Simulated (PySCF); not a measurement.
C₆H₆O, SMILES `Oc1ccccc1`.

Method: 6-31G* basis; geometry: GFN2-xTB; program: PySCF. No frequency check shows the geometry to be a minimum.

Coordinates in Å:

```
O1      -2.2941   -0.1141    0.0000
C2      -0.9351   -0.0341    0.0000
C3      -0.2060   -1.2193    0.0000
C4       1.1742   -1.1769    0.0000
C5       1.8403    0.0382    0.0000
C6       1.1151    1.2164    0.0000
C7      -0.2681    1.1848    0.0000
H8      -2.6731    0.7731    0.0000
H9      -0.7403   -2.1560    0.0000
H10      1.7345   -2.1000    0.0000
H11      2.9192    0.0662    0.0000
H12      1.6251    2.1686    0.0000
H13     -0.8353    2.1071    0.0000
```

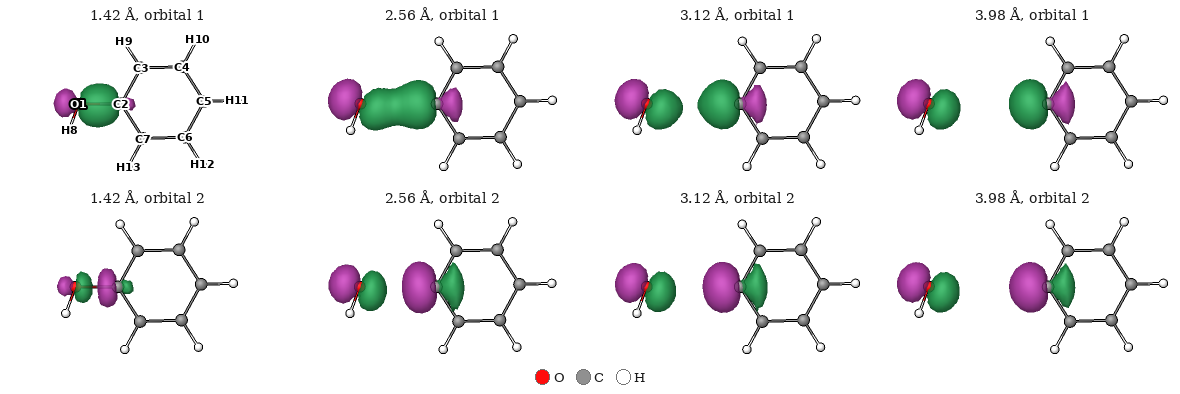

Rigid stretch of the O1–C2 bond. The two CASSCF(2,2) natural orbitals nearest half filling (orbital 1 the more occupied).

> How do the occupations change along the stretch?

1.42 Å: 1.98 and 0.02; 2.56 Å: 1.48 and 0.52; 3.12 Å: 1.20 and 0.80; 3.98 Å: 1.04 and 0.96. At the longest distance computed (3.98 Å) they are 1.04 and 0.96, and the effective number of unpaired electrons is 2.0.

UHF's ⟨S²⟩ passes 1 along the scan (up to 1.62), so it also polarises electrons outside the stretched bond; its energy lowering isn't due to that bond alone.

UHF already breaks spin symmetry near equilibrium here (⟨S²⟩ = 0.39 at 1.42 Å), for reasons apart from this bond.

> How much energy does the stretch cost?

By CASSCF, 4.1 eV from the lowest point of the scan (1.42 Å) to 3.98 Å; RHF gives 9.7 eV from its own lowest point. The fragments aren't relaxed and dynamic correlation is missing, so this isn't a bond dissociation energy.

Time and hardware: the PySCF run behind this (13 atoms in its input) took 3.5 min of wall time on one thread of Intel Xeon 6975P-C (Granite Rapids). The host was shared with other jobs.
